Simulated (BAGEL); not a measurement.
# BN2H5 (SMILES NBN) at HF/6-31G(d) (density fitting with qzvpp-jkfit, spherical functions)

What is the electronic atomisation energy of BN2H5 at HF/6-31G* (density fitting with qzvpp-jkfit, spherical functions)? 

The results are computed with BAGEL 1.2.2.

6 further runs of the same task are left out: 6 set aside as unsound or not needed.

### 1 The structure to begin with

The species is BN2H5 (8 atoms), meant as a singlet with charge 0. As SMILES, `NBN`. The shape is that of a PBE0-D4/def2-TZVP optimisation.

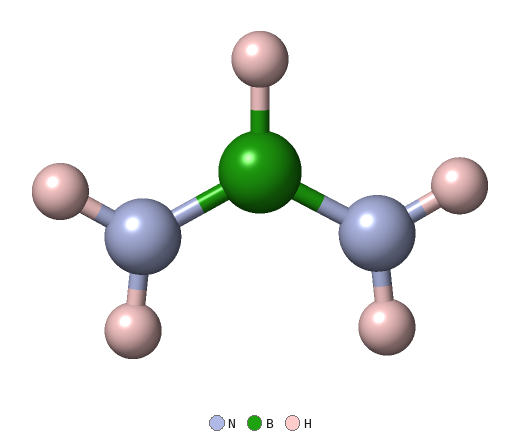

Viewed from a chosen angle; nitrogen light blue, boron green, hydrogen pink.

### 2 The energy at HF/6-31G(d) (density fitting with qzvpp-jkfit, spherical functions)

The input, hf.json:

```json
{ "bagel": [

{
  "title": "molecule",
  "basis": "6-31gs.json",
  "df_basis": "qzvpp-jkfit",
  "angstrom": "true",
  "geometry": [
    { "atom": "N", "xyz": [   -0.971000,    0.516500,   -0.581100 ] },
    { "atom": "B", "xyz": [    0.194200,    0.386600,    0.200500 ] },
    { "atom": "N", "xyz": [    0.848200,   -0.845200,    0.401400 ] },
    { "atom": "H", "xyz": [   -1.426800,   -0.244500,   -1.053400 ] },
    { "atom": "H", "xyz": [   -1.423900,    1.400900,   -0.713700 ] },
    { "atom": "H", "xyz": [    0.649700,    1.368600,    0.718000 ] },
    { "atom": "H", "xyz": [    1.676700,   -0.919800,    0.960900 ] },
    { "atom": "H", "xyz": [    0.545000,   -1.720300,    0.011600 ] }
  ]
},
{
  "title": "hf"
},
{
  "title": "print",
  "file": "orbitals.molden",
  "orbitals": "true"
}

]}
```

The basis set 6-31G* is read from a file made from the Basis Set Exchange's data (not shown).

The run is started by

```bash
$ BAGEL_NUM_THREADS=1 BAGEL hf.json > hf.out
```

Output:

```text
* using 1 threads per process

  ===============================================================
  ===============================================================

  *** Geometry ***

  { "atom" : "N", "xyz" : [     -1.834924,      0.976044,     -1.098120 ] },
  { "atom" : "B", "xyz" : [      0.366985,      0.730568,      0.378890 ] },
  { "atom" : "N", "xyz" : [      1.602866,     -1.597197,      0.758536 ] },
  { "atom" : "H", "xyz" : [     -2.696261,     -0.462038,     -1.990638 ] },
  { "atom" : "H", "xyz" : [     -2.690781,      2.647317,     -1.348698 ] },
  { "atom" : "H", "xyz" : [      1.227755,      2.586279,      1.356823 ] },
  { "atom" : "H", "xyz" : [      3.168504,     -1.738170,      1.815838 ] },
  { "atom" : "H", "xyz" : [      1.029901,     -3.250896,      0.021921 ] },

  Number of auxiliary basis functions:      319

  Since a DF basis is specified, we compute 2- and 3-index integrals:
    o Being stored without compression. Storage requirement is 0.007 GB

  Number of basis functions:       52
  Number of electrons      :       24

    * METHOD: MOLECULE                             0.07

  *** RHF ***

  === Nuclear Repulsion ===
    68.8525948158

      * DIIS with orbital gradients will be used.

  === RHF iteration (6-31gs.json) ===
      0       -136.33780779          0.03416491           0.01
      1       -136.51337805          0.01673784           0.01
      2       -136.56550280          0.00221361           0.01
      3       -136.56658335          0.00032671           0.01
      4       -136.56660136          0.00005174           0.01
      5       -136.56660226          0.00000862           0.01
      6       -136.56660229          0.00000214           0.01
      7       -136.56660229          0.00000041           0.01
      8       -136.56660229          0.00000007           0.01
      9       -136.56660229          0.00000003           0.01
     10       -136.56660229          0.00000001           0.01
    * SCF iteration converged.

    * Permanent dipole moment:
           (    0.199515,     0.430052,     0.226453) a.u.

    * METHOD: HF                                   0.17

    * METHOD: PRINT                                0.01

  ===============================================================
```

Wall time 0.48 s (1 thread of Intel Xeon Platinum 8488C (Sapphire Rapids), shared host).

### 3 The B atom

The input, calc.json:

```json
{ "bagel": [

{
  "title": "molecule",
  "basis": "6-31gs.json",
  "df_basis": "qzvpp-jkfit",
  "angstrom": true,
  "geometry": [
    { "atom": "B", "xyz": [    0.000000,    0.000000,    0.000000 ] }
  ]
},
{ "title": "uhf", "nopen": 1 },
{ "title": "print", "file": "orbitals.molden", "orbitals": true }

]}
```

The basis set 6-31G* is read from a file made from the Basis Set Exchange's data (not shown).

The run is started by

```bash
$ BAGEL_NUM_THREADS=1 BAGEL calc.json > calc.out
```

Output:

```text
* using 1 threads per process

  ===============================================================
  ===============================================================

  *** Geometry ***

  { "atom" : "B", "xyz" : [      0.000000,      0.000000,      0.000000 ] },

  Number of auxiliary basis functions:       75

  Since a DF basis is specified, we compute 2- and 3-index integrals:
    o Being stored without compression. Storage requirement is 0.000 GB

  Number of basis functions:       14
  Number of electrons      :        5

    * METHOD: MOLECULE                             0.02

  *** Open-shell HF ***

  === Nuclear Repulsion ===
     0.0000000000

      * DIIS with orbital gradients will be used.

  === UHF iteration (6-31gs.json) ===
      0        -24.51186099          0.00975244           0.00
      1        -24.51999017          0.00446414           0.00
      2        -24.52154717          0.00204962           0.00
      3        -24.52196699          0.00003083           0.00
      4        -24.52197076          0.00001308           0.00
      5        -24.52197131          0.00000319           0.00
      6        -24.52197135          0.00000010           0.00
      7        -24.52197135          0.00000001           0.00
    * SCF iteration converged.

    * S^2 (UHF) is 0.7538

    * Permanent dipole moment:
           (   -0.000000,     0.000000,    -0.000000) a.u.

    * METHOD: UHF                                  0.02

    * METHOD: PRINT                                0.00

  ===============================================================
```

Run time: 0.3 s. Hardware: 1 thread of Intel Xeon Platinum 8488C (Sapphire Rapids), shared host.

### 4 The H atom

The input, input.json:

```json
{ "bagel" : [

{
  "title" : "molecule",
  "basis" : "6-31gs.json",
  "df_basis" : "qzvpp-jkfit",
  "angstrom" : true,
  "geometry" : [
    { "atom" : "H", "xyz" : [    0.000000,    0.000000,    0.000000 ] }
  ]
},
{ "title" : "uhf", "nopen" : 1 },
{ "title" : "print", "file" : "orbitals.molden", "orbitals" : true }

]}
```

The basis set 6-31G* is read from a file made from the Basis Set Exchange's data (not shown).

The run is started by

```bash
$ BAGEL_NUM_THREADS=1 BAGEL input.json > input.out
```

Output:

```text
* using 1 threads per process

  ===============================================================
  ===============================================================

  *** Geometry ***

  { "atom" : "H", "xyz" : [      0.000000,      0.000000,      0.000000 ] },

  Number of auxiliary basis functions:       18

  Since a DF basis is specified, we compute 2- and 3-index integrals:
    o Being stored without compression. Storage requirement is 0.000 GB

  Number of basis functions:        2
  Number of electrons      :        1

    * METHOD: MOLECULE                             0.01

  *** Open-shell HF ***

  === Nuclear Repulsion ===
     0.0000000000

      * DIIS with orbital gradients will be used.

  === UHF iteration (6-31gs.json) ===
      0         -0.49072816          0.08996690           0.00
      1         -0.49744587          0.02923745           0.00
      2         -0.49815036          0.00947238           0.00
      3         -0.49823291          0.00000000           0.00
    * SCF iteration converged.

    * S^2 (UHF) is 0.7500

    * Permanent dipole moment:
           (    0.000000,     0.000000,     0.000000) a.u.

    * METHOD: UHF                                  0.01

    * METHOD: PRINT                                0.00

  ===============================================================
```

Run time: 0.24 s. Hardware: 1 thread of Intel Xeon Platinum 8488C (Sapphire Rapids), shared host.

### 5 The N atom

The input, input.json:

```json
{ "bagel" : [

{
  "title" : "molecule",
  "basis" : "6-31gs.json",
  "df_basis" : "qzvpp-jkfit",
  "angstrom" : true,
  "geometry" : [
    { "atom" : "N", "xyz" : [       0.000000,       0.000000,       0.000000 ] }
  ]
},

{
  "title" : "uhf",
  "charge" : 0,
  "nopen" : 3
},

{
  "title" : "print",
  "file" : "orbitals.molden",
  "orbitals" : true
}

]}
```

The basis set 6-31G* is read from a file made from the Basis Set Exchange's data (not shown).

Run the same way, it converges to -54.38500 Eh (log not shown).

### 6 What came out

Level: HF/6-31G* (density fitting with qzvpp-jkfit, spherical functions).

| quantity | value |
| --- | --- |
| molecule: total energy | -136.56660 Eh |
| molecule: dipole moment | 1.34 D |
| molecule: HOMO energy | -10.03 eV |
| molecule: LUMO energy | 6.34 eV |
| molecule: HOMO–LUMO gap | 16.37 eV |
| B atom: total energy | -24.52197 Eh |
| B atom: dipole moment | 0.00 D |
| B atom: ⟨S²⟩ | 0.754 |
| H atom: total energy | -0.49823 Eh |
| H atom: dipole moment | 0.00 D |
| H atom: ⟨S²⟩ | 0.750 |
| N atom: total energy | -54.38500 Eh |
| N atom: dipole moment | 0.00 D |
| N atom: ⟨S²⟩ | 3.755 |
| electronic atomisation energy | 21.319 eV |

What this shows: Taking the molecule apart into free atoms costs 21.32 eV (2057 kJ/mol), before zero-point energy and without spin-orbit coupling. Hartree–Fock lacks the correlation of the bonding pairs, which as a rule makes this value much too low; in minimal bases other errors can mask that.
